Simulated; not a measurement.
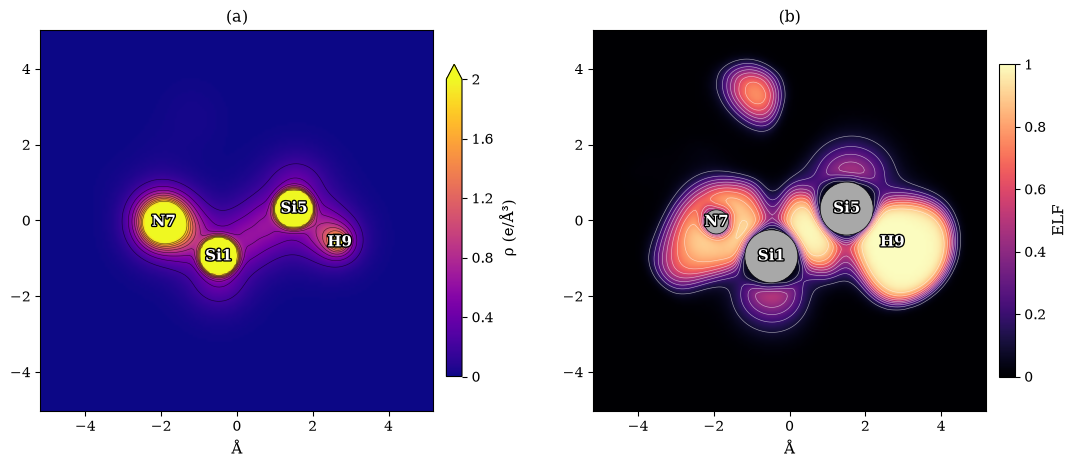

*CH9NSi2···H2. (a) electron density; (b) electron localisation function on the plane of atoms Si1, Si5 and H9. Grey discs cover the atomic cores in the ELF map.*

The product side of a reaction path; geometry: PBE0-D4/def2-TZVP.

Computed with RKS PBE0-D4/def2-TZVPP.

```xyz
15

Si   -0.8928    0.5560   -0.9948
H     2.5942   -1.7624    0.3365
H    -0.7782    0.4758   -2.4767
H    -1.9655    1.5255   -0.6271
Si   -1.5461   -1.5466   -0.1607
H     2.0209   -1.3639    0.0715
N     0.6108    1.1489   -0.4065
C     0.8582    1.4454    0.9873
H    -2.9155   -1.9020   -0.6300
H    -0.6094   -2.6179   -0.6025
H    -1.5598   -1.5417    1.3300
H     1.4422    0.9549   -0.9402
H     1.2010    0.5800    1.5696
H     1.6026    2.2396    1.0913
H    -0.0624    1.8082    1.4523
```

Q: Describe what can be read from this map.

A: The section cuts through Si, N and H sites.
Si–N (1.72 Å): ρ is about 1.1 e/Å³ halfway; the ELF peaks at about 0.90 between the atoms, as expected for a polar covalent bond.
Si–Si (2.35 Å): the density is about 0.64 e/Å³ at the midpoint; the ELF peaks at about 1 between the atoms, as expected for localised, covalent bonding.
The ELF also peaks beside N7, away from the bonds: lone-pair regions.

Run time: the PBE0-D4/def2-TZVPP run behind this (15 atoms in its input) needed 2.4 s of wall time on 8 threads of Arm Neoverse V1. Command: `dft run in.yaml --threads 8 --pin off --events-out ev --progress --plain --max-ram 19148MiB`. The host was shared with other jobs. The program was a development build.
